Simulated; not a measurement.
# Molecular dynamics, with input and output: Si$_{2}$H$_{6}$O (part 1 of 3)

- system: Si$_{2}$H$_{6}$O
- method: RKS B3LYP/6-31G*

It belongs to a series of runs on one base structure; here: dynamics from the highest image of the converged band. Figures and captions count atoms from 1; the log counts them from 0 in places.

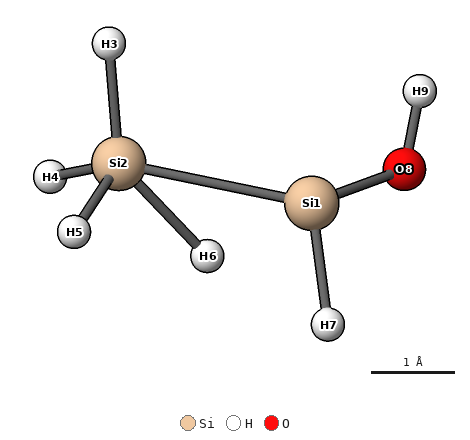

**Figure 1.** The input geometry (ball-and-stick view, seen at a tilt; atoms are numbered from 1 in the order of the input). Bond lengths as drawn: H–O 0.97 Å, H–Si 1.48 to 1.69 Å, O–Si 1.68 Å and Si–Si 2.41 Å.

The input:
```yaml
crystal:
  periodic: [false, false, false]
  atoms:
    - { symbol: Si, position_ang: [-0.414373, 0.111669, 0.262838] }
    - { symbol: Si, position_ang: [1.156893, -0.038014, 2.089215] }
    - { symbol: H, position_ang: [0.365177, -0.642081, 3.201963] }
    - { symbol: H, position_ang: [2.462713, -0.764258, 2.154948] }
    - { symbol: H, position_ang: [1.361101, 1.415364, 2.307721] }
    - { symbol: H, position_ang: [1.303904, -0.068664, 0.406429] }
    - { symbol: H, position_ang: [0.070142, 1.102549, -0.746969] }
    - { symbol: O, position_ang: [-0.779139, -1.252928, -0.651579] }
    - { symbol: H, position_ang: [-1.353717, -1.879637, -0.190968] }
basis:
  gaussian: { orbitals: "6-31G*" }
hamiltonian:
  xc: b3lyp
md:
  timestep: 0.5
  n_steps: 200
  ensemble: nve
  temperature: 100.0
  initial_velocities: maxwell_boltzmann
  seed: 10141
```

Launched with:
```bash
dft run input.yaml --threads 1 --pin off --max-ram 2048MiB --backend cpu --events-out ev --progress --plain --runs-dir out
```

The program's output:
```
Engine: dft, aarch64-unknown-linux-gnu
Functional definition: B3LYP
  parameter a0 = 0.2
  parameter ax = 0.72
  parameter ac = 0.81
  exchange = (1 - a0 - ax)*slater_x + ax*b88_x + a0*exact_x
  correlation = (1 - ac)*vwn_rpa_c + ac*lyp_c
686 factors; integrals over basis functions are off by at most 7.3e-4 eV
mean field evaluation 1: about -17894.3940 eV, gradient 4.9e1 eV
mean field evaluation 2: about -17878.9803 eV, gradient 1.0e2 eV
mean field evaluation 4: about -17898.5707 eV, gradient 3.6e0 eV
mean field evaluation 8: about -17898.6372 eV, gradient 2.9e-2 eV
mean field -17898.63722773 eV, -657.7627859871 hartree, gradient 7.0e-5 eV, S^2 0.000000; 0 other end points of the search recorded, 0 dependent functions left out
the calculation of the forces begins
reference -17898.63747084 eV, -657.7627949213 hartree; 21, 21 occupied and 44, 44 virtual orbitals, 686 factors
md step     0: t =     0.00 fs  T =   100.0 K  F+E_penalty+E_count = -17898.63722773 eV  E_kin = 0.090482 eV  conserved = -17898.54674573 eV  (23 SCF iters)
these checks for a lower state are left out or cut short: starts, cluster_reference, orbital_swaps, neighbouring_geometries, increment
686 factors; integrals over basis functions are off by at most 7.4e-4 eV
mean field evaluation 16: about -17898.6211 eV, gradient 6.6e-1 eV
mean field -17898.63353863 eV, -657.7626504153 hartree, gradient 2.4e-5 eV, S^2 0.000000; 0 other end points of the search recorded, 0 dependent functions left out
the calculation of the forces begins
reference -17898.63378177 eV, -657.7626593504 hartree; 21, 21 occupied and 44, 44 virtual orbitals, 686 factors
md step     1: t =     0.50 fs  T =    96.1 K  F+E_penalty+E_count = -17898.63353863 eV  E_kin = 0.086924 eV  conserved = -17898.54661452 eV  (28 SCF iters)
[... from here on the SCF iterations and repeated set-up lines of each step are left out, up to the last step ...]
md step     2: t =     1.00 fs  T =    85.6 K  F+E_penalty+E_count = -17898.62382826 eV  E_kin = 0.077468 eV  conserved = -17898.54635988 eV  (24 SCF iters)
md step     3: t =     1.50 fs  T =    72.8 K  F+E_penalty+E_count = -17898.61195481 eV  E_kin = 0.065857 eV  conserved = -17898.54609784 eV  (23 SCF iters)
md step     4: t =     2.00 fs  T =    62.0 K  F+E_penalty+E_count = -17898.60198442 eV  E_kin = 0.056066 eV  conserved = -17898.54591888 eV  (23 SCF iters)
md step     5: t =     2.50 fs  T =    56.2 K  F+E_penalty+E_count = -17898.59672713 eV  E_kin = 0.050854 eV  conserved = -17898.54587307 eV  (23 SCF iters)
md step     6: t =     3.00 fs  T =    56.3 K  F+E_penalty+E_count = -17898.59690582 eV  E_kin = 0.050936 eV  conserved = -17898.54596984 eV  (23 SCF iters)
md step     7: t =     3.50 fs  T =    60.6 K  F+E_penalty+E_count = -17898.60100106 eV  E_kin = 0.054823 eV  conserved = -17898.54617784 eV  (23 SCF iters)
md step     8: t =     4.00 fs  T =    65.6 K  F+E_penalty+E_count = -17898.60577876 eV  E_kin = 0.059356 eV  conserved = -17898.54642315 eV  (23 SCF iters)
md step     9: t =     4.50 fs  T =    67.3 K  F+E_penalty+E_count = -17898.60750241 eV  E_kin = 0.060906 eV  conserved = -17898.54659637 eV  (28 SCF iters)
md step    10: t =     5.00 fs  T =    63.1 K  F+E_penalty+E_count = -17898.60365814 eV  E_kin = 0.057069 eV  conserved = -17898.54658923 eV  (27 SCF iters)
md step    11: t =     5.50 fs  T =    53.3 K  F+E_penalty+E_count = -17898.59457301 eV  E_kin = 0.048206 eV  conserved = -17898.54636694 eV  (28 SCF iters)
md step    12: t =     6.00 fs  T =    41.8 K  F+E_penalty+E_count = -17898.58382944 eV  E_kin = 0.037796 eV  conserved = -17898.54603373 eV  (22 SCF iters)
md step    13: t =     6.50 fs  T =    34.0 K  F+E_penalty+E_count = -17898.57658338 eV  E_kin = 0.030779 eV  conserved = -17898.54580402 eV  (23 SCF iters)
md step    14: t =     7.00 fs  T =    33.7 K  F+E_penalty+E_count = -17898.57633159 eV  E_kin = 0.030484 eV  conserved = -17898.54584728 eV  (22 SCF iters)
md step    15: t =     7.50 fs  T =    40.1 K  F+E_penalty+E_count = -17898.58241469 eV  E_kin = 0.036277 eV  conserved = -17898.54613763 eV  (22 SCF iters)
md step    16: t =     8.00 fs  T =    48.5 K  F+E_penalty+E_count = -17898.59039827 eV  E_kin = 0.043923 eV  conserved = -17898.54647566 eV  (23 SCF iters)
md step    17: t =     8.50 fs  T =    53.5 K  F+E_penalty+E_count = -17898.59502415 eV  E_kin = 0.048367 eV  conserved = -17898.54665712 eV  (27 SCF iters)
md step    18: t =     9.00 fs  T =    51.6 K  F+E_penalty+E_count = -17898.59331524 eV  E_kin = 0.046706 eV  conserved = -17898.54660874 eV  (25 SCF iters)
md step    19: t =     9.50 fs  T =    43.6 K  F+E_penalty+E_count = -17898.58580947 eV  E_kin = 0.039420 eV  conserved = -17898.54638906 eV  (22 SCF iters)
md step    20: t =    10.00 fs  T =    32.8 K  F+E_penalty+E_count = -17898.57576700 eV  E_kin = 0.029651 eV  conserved = -17898.54611579 eV  (23 SCF iters)
md step    21: t =    10.50 fs  T =    23.7 K  F+E_penalty+E_count = -17898.56738483 eV  E_kin = 0.021487 eV  conserved = -17898.54589806 eV  (23 SCF iters)
md step    22: t =    11.00 fs  T =    20.2 K  F+E_penalty+E_count = -17898.56406220 eV  E_kin = 0.018256 eV  conserved = -17898.54580622 eV  (22 SCF iters)
md step    23: t =    11.50 fs  T =    23.6 K  F+E_penalty+E_count = -17898.56724429 eV  E_kin = 0.021377 eV  conserved = -17898.54586682 eV  (23 SCF iters)
md step    24: t =    12.00 fs  T =    33.1 K  F+E_penalty+E_count = -17898.57597843 eV  E_kin = 0.029915 eV  conserved = -17898.54606349 eV  (23 SCF iters)
md step    25: t =    12.50 fs  T =    45.1 K  F+E_penalty+E_count = -17898.58718838 eV  E_kin = 0.040852 eV  conserved = -17898.54633616 eV  (23 SCF iters)
md step    26: t =    13.00 fs  T =    55.4 K  F+E_penalty+E_count = -17898.59666796 eV  E_kin = 0.050085 eV  conserved = -17898.54658308 eV  (24 SCF iters)
md step    27: t =    13.50 fs  T =    59.7 K  F+E_penalty+E_count = -17898.60071152 eV  E_kin = 0.054028 eV  conserved = -17898.54668383 eV  (27 SCF iters)
md step    28: t =    14.00 fs  T =    56.8 K  F+E_penalty+E_count = -17898.59796313 eV  E_kin = 0.051404 eV  conserved = -17898.54655875 eV  (27 SCF iters)
md step    29: t =    14.50 fs  T =    49.0 K  F+E_penalty+E_count = -17898.59054508 eV  E_kin = 0.044298 eV  conserved = -17898.54624724 eV  (24 SCF iters)
md step    30: t =    15.00 fs  T =    41.3 K  F+E_penalty+E_count = -17898.58333852 eV  E_kin = 0.037409 eV  conserved = -17898.54592992 eV  (23 SCF iters)
md step    31: t =    15.50 fs  T =    39.1 K  F+E_penalty+E_count = -17898.58120468 eV  E_kin = 0.035383 eV  conserved = -17898.54582215 eV  (23 SCF iters)
md step    32: t =    16.00 fs  T =    44.0 K  F+E_penalty+E_count = -17898.58578410 eV  E_kin = 0.039787 eV  conserved = -17898.54599721 eV  (23 SCF iters)
md step    33: t =    16.50 fs  T =    53.2 K  F+E_penalty+E_count = -17898.59441927 eV  E_kin = 0.048098 eV  conserved = -17898.54632102 eV  (23 SCF iters)
md step    34: t =    17.00 fs  T =    61.4 K  F+E_penalty+E_count = -17898.60212268 eV  E_kin = 0.055548 eV  conserved = -17898.54657438 eV  (28 SCF iters)
md step    35: t =    17.50 fs  T =    64.4 K  F+E_penalty+E_count = -17898.60486087 eV  E_kin = 0.058239 eV  conserved = -17898.54662200 eV  (28 SCF iters)
md step    36: t =    18.00 fs  T =    61.0 K  F+E_penalty+E_count = -17898.60168468 eV  E_kin = 0.055213 eV  conserved = -17898.54647190 eV  (27 SCF iters)
md step    37: t =    18.50 fs  T =    53.6 K  F+E_penalty+E_count = -17898.59472945 eV  E_kin = 0.048506 eV  conserved = -17898.54622329 eV  (23 SCF iters)
md step    38: t =    19.00 fs  T =    46.2 K  F+E_penalty+E_count = -17898.58775824 eV  E_kin = 0.041768 eV  conserved = -17898.54599002 eV  (23 SCF iters)
md step    39: t =    19.50 fs  T =    42.6 K  F+E_penalty+E_count = -17898.58438509 eV  E_kin = 0.038529 eV  conserved = -17898.54585560 eV  (25 SCF iters)
md step    40: t =    20.00 fs  T =    45.2 K  F+E_penalty+E_count = -17898.58671734 eV  E_kin = 0.040856 eV  conserved = -17898.54586119 eV  (22 SCF iters)
md step    41: t =    20.50 fs  T =    53.8 K  F+E_penalty+E_count = -17898.59466626 eV  E_kin = 0.048659 eV  conserved = -17898.54600689 eV  (22 SCF iters)
md step    42: t =    21.00 fs  T =    66.0 K  F+E_penalty+E_count = -17898.60594149 eV  E_kin = 0.059689 eV  conserved = -17898.54625271 eV  (23 SCF iters)
md step    43: t =    21.50 fs  T =    77.6 K  F+E_penalty+E_count = -17898.61671777 eV  E_kin = 0.070200 eV  conserved = -17898.54651781 eV  (23 SCF iters)
md step    44: t =    22.00 fs  T =    84.3 K  F+E_penalty+E_count = -17898.62295379 eV  E_kin = 0.076264 eV  conserved = -17898.54668995 eV  (26 SCF iters)
md step    45: t =    22.50 fs  T =    83.4 K  F+E_penalty+E_count = -17898.62215594 eV  E_kin = 0.075491 eV  conserved = -17898.54666455 eV  (28 SCF iters)
md step    46: t =    23.00 fs  T =    75.7 K  F+E_penalty+E_count = -17898.61493523 eV  E_kin = 0.068519 eV  conserved = -17898.54641655 eV  (28 SCF iters)
md step    47: t =    23.50 fs  T =    65.4 K  F+E_penalty+E_count = -17898.60527301 eV  E_kin = 0.059213 eV  conserved = -17898.54606014 eV  (22 SCF iters)
md step    48: t =    24.00 fs  T =    58.4 K  F+E_penalty+E_count = -17898.59869408 eV  E_kin = 0.052883 eV  conserved = -17898.54581126 eV  (23 SCF iters)
md step    49: t =    24.50 fs  T =    58.8 K  F+E_penalty+E_count = -17898.59900817 eV  E_kin = 0.053175 eV  conserved = -17898.54583288 eV  (23 SCF iters)
md step    50: t =    25.00 fs  T =    66.1 K  F+E_penalty+E_count = -17898.60590206 eV  E_kin = 0.059807 eV  conserved = -17898.54609515 eV  (23 SCF iters)
md step    51: t =    25.50 fs  T =    76.2 K  F+E_penalty+E_count = -17898.61537206 eV  E_kin = 0.068966 eV  conserved = -17898.54640587 eV  (23 SCF iters)
md step    52: t =    26.00 fs  T =    84.0 K  F+E_penalty+E_count = -17898.62256897 eV  E_kin = 0.075994 eV  conserved = -17898.54657466 eV  (28 SCF iters)
md step    53: t =    26.50 fs  T =    86.4 K  F+E_penalty+E_count = -17898.62470512 eV  E_kin = 0.078170 eV  conserved = -17898.54653549 eV  (28 SCF iters)
md step    54: t =    27.00 fs  T =    83.8 K  F+E_penalty+E_count = -17898.62217029 eV  E_kin = 0.075826 eV  conserved = -17898.54634448 eV  (28 SCF iters)
md step    55: t =    27.50 fs  T =    79.2 K  F+E_penalty+E_count = -17898.61777543 eV  E_kin = 0.071667 eV  conserved = -17898.54610888 eV  (23 SCF iters)
md step    56: t =    28.00 fs  T =    76.5 K  F+E_penalty+E_count = -17898.61512650 eV  E_kin = 0.069201 eV  conserved = -17898.54592521 eV  (23 SCF iters)
md step    57: t =    28.50 fs  T =    78.7 K  F+E_penalty+E_count = -17898.61708556 eV  E_kin = 0.071232 eV  conserved = -17898.54585368 eV  (23 SCF iters)
md step    58: t =    29.00 fs  T =    87.2 K  F+E_penalty+E_count = -17898.62477582 eV  E_kin = 0.078861 eV  conserved = -17898.54591519 eV  (22 SCF iters)
md step    59: t =    29.50 fs  T =   100.7 K  F+E_penalty+E_count = -17898.63722539 eV  E_kin = 0.091132 eV  conserved = -17898.54609380 eV  (24 SCF iters)
md step    60: t =    30.00 fs  T =   116.4 K  F+E_penalty+E_count = -17898.65163704 eV  E_kin = 0.105302 eV  conserved = -17898.54633527 eV  (25 SCF iters)
md step    61: t =    30.50 fs  T =   130.1 K  F+E_penalty+E_count = -17898.66429103 eV  E_kin = 0.117744 eV  conserved = -17898.54654729 eV  (27 SCF iters)
md step    62: t =    31.00 fs  T =   138.6 K  F+E_penalty+E_count = -17898.67202794 eV  E_kin = 0.125409 eV  conserved = -17898.54661913 eV  (28 SCF iters)
md step    63: t =    31.50 fs  T =   140.9 K  F+E_penalty+E_count = -17898.67395231 eV  E_kin = 0.127477 eV  conserved = -17898.54647576 eV  (28 SCF iters)
md step    64: t =    32.00 fs  T =   139.6 K  F+E_penalty+E_count = -17898.67249368 eV  E_kin = 0.126341 eV  conserved = -17898.54615273 eV  (28 SCF iters)
md step    65: t =    32.50 fs  T =   140.3 K  F+E_penalty+E_count = -17898.67273820 eV  E_kin = 0.126915 eV  conserved = -17898.54582359 eV  (24 SCF iters)
md step    66: t =    33.00 fs  T =   148.1 K  F+E_penalty+E_count = -17898.67974809 eV  E_kin = 0.134045 eV  conserved = -17898.54570285 eV  (24 SCF iters)
md step    67: t =    33.50 fs  T =   165.2 K  F+E_penalty+E_count = -17898.69536831 eV  E_kin = 0.149495 eV  conserved = -17898.54587293 eV  (24 SCF iters)
md step    68: t =    34.00 fs  T =   188.8 K  F+E_penalty+E_count = -17898.71701671 eV  E_kin = 0.170807 eV  conserved = -17898.54620951 eV  (23 SCF iters)
md step    69: t =    34.50 fs  T =   213.3 K  F+E_penalty+E_count = -17898.73951401 eV  E_kin = 0.193022 eV  conserved = -17898.54649219 eV  (27 SCF iters)
md step    70: t =    35.00 fs  T =   234.1 K  F+E_penalty+E_count = -17898.75838726 eV  E_kin = 0.211814 eV  conserved = -17898.54657318 eV  (26 SCF iters)
md step    71: t =    35.50 fs  T =   249.5 K  F+E_penalty+E_count = -17898.77218005 eV  E_kin = 0.225733 eV  conserved = -17898.54644700 eV  (27 SCF iters)
md step    72: t =    36.00 fs  T =   261.3 K  F+E_penalty+E_count = -17898.78266177 eV  E_kin = 0.236457 eV  conserved = -17898.54620450 eV  (27 SCF iters)
md step    73: t =    36.50 fs  T =   273.6 K  F+E_penalty+E_count = -17898.79350582 eV  E_kin = 0.247548 eV  conserved = -17898.54595769 eV  (24 SCF iters)
md step    74: t =    37.00 fs  T =   290.4 K  F+E_penalty+E_count = -17898.80854905 eV  E_kin = 0.262757 eV  conserved = -17898.54579212 eV  (23 SCF iters)
md step    75: t =    37.50 fs  T =   314.6 K  F+E_penalty+E_count = -17898.83039991 eV  E_kin = 0.284645 eV  conserved = -17898.54575455 eV  (23 SCF iters)
md step    76: t =    38.00 fs  T =   346.8 K  F+E_penalty+E_count = -17898.85966699 eV  E_kin = 0.313816 eV  conserved = -17898.54585149 eV  (24 SCF iters)
md step    77: t =    38.50 fs  T =   385.5 K  F+E_penalty+E_count = -17898.89484814 eV  E_kin = 0.348797 eV  conserved = -17898.54605099 eV  (27 SCF iters)
md step    78: t =    39.00 fs  T =   427.3 K  F+E_penalty+E_count = -17898.93287868 eV  E_kin = 0.386600 eV  conserved = -17898.54627878 eV  (26 SCF iters)
md step    79: t =    39.50 fs  T =   468.5 K  F+E_penalty+E_count = -17898.97034879 eV  E_kin = 0.423922 eV  conserved = -17898.54642722 eV  (27 SCF iters)
md step    80: t =    40.00 fs  T =   507.1 K  F+E_penalty+E_count = -17899.00520449 eV  E_kin = 0.458813 eV  conserved = -17898.54639158 eV  (25 SCF iters)
md step    81: t =    40.50 fs  T =   543.9 K  F+E_penalty+E_count = -17899.03829664 eV  E_kin = 0.492150 eV  conserved = -17898.54614647 eV  (27 SCF iters)
md step    82: t =    41.00 fs  T =   583.4 K  F+E_penalty+E_count = -17899.07365016 eV  E_kin = 0.527842 eV  conserved = -17898.54580859 eV  (27 SCF iters)
md step    83: t =    41.50 fs  T =   631.1 K  F+E_penalty+E_count = -17899.11659658 eV  E_kin = 0.570997 eV  conserved = -17898.54560003 eV  (27 SCF iters)
md step    84: t =    42.00 fs  T =   690.5 K  F+E_penalty+E_count = -17899.17042997 eV  E_kin = 0.624744 eV  conserved = -17898.54568565 eV  (26 SCF iters)
md step    85: t =    42.50 fs  T =   760.3 K  F+E_penalty+E_count = -17899.23398204 eV  E_kin = 0.687957 eV  conserved = -17898.54602489 eV  (26 SCF iters)
md step    86: t =    43.00 fs  T =   835.3 K  F+E_penalty+E_count = -17899.30221774 eV  E_kin = 0.755810 eV  conserved = -17898.54640754 eV  (27 SCF iters)
md step    87: t =    43.50 fs  T =   909.3 K  F+E_penalty+E_count = -17899.36936031 eV  E_kin = 0.822732 eV  conserved = -17898.54662869 eV  (26 SCF iters)
md step    88: t =    44.00 fs  T =   978.5 K  F+E_penalty+E_count = -17899.43201805 eV  E_kin = 0.885398 eV  conserved = -17898.54662027 eV  (27 SCF iters)
md step    89: t =    44.50 fs  T =  1043.2 K  F+E_penalty+E_count = -17899.49033783 eV  E_kin = 0.943891 eV  conserved = -17898.54644664 eV  (27 SCF iters)
md step    90: t =    45.00 fs  T =  1106.2 K  F+E_penalty+E_count = -17899.54713135 eV  E_kin = 1.000905 eV  conserved = -17898.54622610 eV  (27 SCF iters)
md step    91: t =    45.50 fs  T =  1171.5 K  F+E_penalty+E_count = -17899.60607226 eV  E_kin = 1.060007 eV  conserved = -17898.54606540 eV  (26 SCF iters)
md step    92: t =    46.00 fs  T =  1242.2 K  F+E_penalty+E_count = -17899.66999041 eV  E_kin = 1.123958 eV  conserved = -17898.54603207 eV  (26 SCF iters)
md step    93: t =    46.50 fs  T =  1319.2 K  F+E_penalty+E_count = -17899.73975592 eV  E_kin = 1.193605 eV  conserved = -17898.54615046 eV  (25 SCF iters)
md step    94: t =    47.00 fs  T =  1400.8 K  F+E_penalty+E_count = -17899.81386531 eV  E_kin = 1.267462 eV  conserved = -17898.54640326 eV  (26 SCF iters)
md step    95: t =    47.50 fs  T =  1483.2 K  F+E_penalty+E_count = -17899.88873094 eV  E_kin = 1.342002 eV  conserved = -17898.54672940 eV  (26 SCF iters)
md step    96: t =    48.00 fs  T =  1561.3 K  F+E_penalty+E_count = -17899.95968466 eV  E_kin = 1.412659 eV  conserved = -17898.54702610 eV  (26 SCF iters)
md step    97: t =    48.50 fs  T =  1630.6 K  F+E_penalty+E_count = -17900.02261202 eV  E_kin = 1.475438 eV  conserved = -17898.54717400 eV  (27 SCF iters)
md step    98: t =    49.00 fs  T =  1689.5 K  F+E_penalty+E_count = -17900.07577079 eV  E_kin = 1.528671 eV  conserved = -17898.54710021 eV  (25 SCF iters)
md step    99: t =    49.50 fs  T =  1739.5 K  F+E_penalty+E_count = -17900.12080457 eV  E_kin = 1.573948 eV  conserved = -17898.54685641 eV  (25 SCF iters)
md step   100: t =    50.00 fs  T =  1785.1 K  F+E_penalty+E_count = -17900.16182917 eV  E_kin = 1.615196 eV  conserved = -17898.54663272 eV  (25 SCF iters)
md step   101: t =    50.50 fs  T =  1830.1 K  F+E_penalty+E_count = -17900.20251586 eV  E_kin = 1.655879 eV  conserved = -17898.54663702 eV  (25 SCF iters)
md step   102: t =    51.00 fs  T =  1874.5 K  F+E_penalty+E_count = -17900.24301222 eV  E_kin = 1.696097 eV  conserved = -17898.54691533 eV  (25 SCF iters)
md step   103: t =    51.50 fs  T =  1914.2 K  F+E_penalty+E_count = -17900.27926977 eV  E_kin = 1.731964 eV  conserved = -17898.54730597 eV  (26 SCF iters)
md step   104: t =    52.00 fs  T =  1942.8 K  F+E_penalty+E_count = -17900.30543477 eV  E_kin = 1.757855 eV  conserved = -17898.54757981 eV  (26 SCF iters)
md step   105: t =    52.50 fs  T =  1955.8 K  F+E_penalty+E_count = -17900.31729633 eV  E_kin = 1.769686 eV  conserved = -17898.54761039 eV  (26 SCF iters)
md step   106: t =    53.00 fs  T =  1952.7 K  F+E_penalty+E_count = -17900.31429715 eV  E_kin = 1.766876 eV  conserved = -17898.54742111 eV  (26 SCF iters)
md step   107: t =    53.50 fs  T =  1936.5 K  F+E_penalty+E_count = -17900.29930217 eV  E_kin = 1.752179 eV  conserved = -17898.54712346 eV  (24 SCF iters)
```

Run time: the B3LYP/6-31G* dynamics run behind this (9 atoms in its input) needed 9.2 min of wall time on one thread of Arm Neoverse V1, with a peak memory of 0.12 GiB. The host was shared with other jobs. The program was a development build.
